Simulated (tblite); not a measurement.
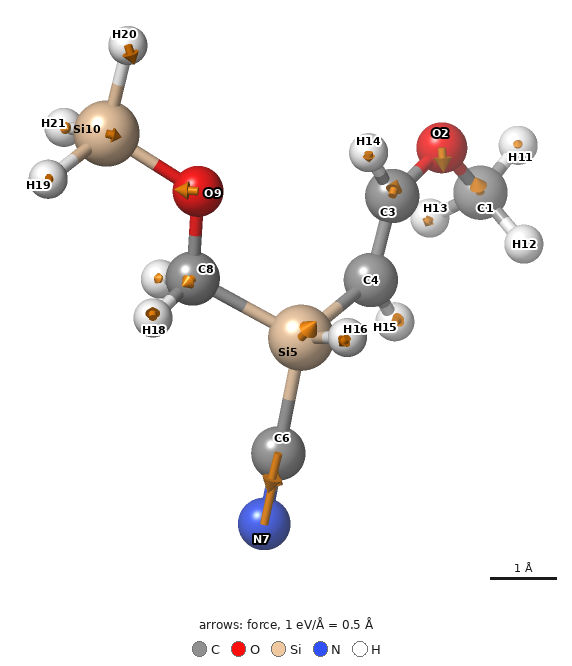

Starting geometry of C5H11NO2Si2 with the computed forces as orange arrows. The picture is a ball-and-stick view, seen at a tilt.

Level of theory: tblite 0.8.0, GFN2-xTB geometry optimisation, gas phase. 

> Is this structure relaxed? If not, where do the atoms go?

It isn't relaxed: the largest force vector, on the N atom, is 1.90 eV/Å. The final displacements have little in common with the starting forces (cosine between the two patterns 0.13). Over 151 geometry steps the energy falls by 33.1 kJ/mol. An H atom moves most after the best rigid fit: 1.09 Å. Largest moves by element: H 1.09 Å, O 0.60 Å, C 0.56 Å, Si 0.34 Å, N 0.25 Å. Near-neighbour distances that change, for instance: O–Si 1.673 → 1.621 Å, H–Si 1.482 → 1.454 Å, C–O 1.363 → 1.343 Å, C–Si 1.893 → 1.876 Å. Bond angles that change, for instance: O–Si–H 109.4° → 98.6°, C–O–Si 118.9° → 128.6°, Si–C–O 115.6° → 106.0°. Among other motions, groups turn about C–Si by about 30°. The run took 2.9 s on 1 thread of Arm Neoverse N1 (shared host).
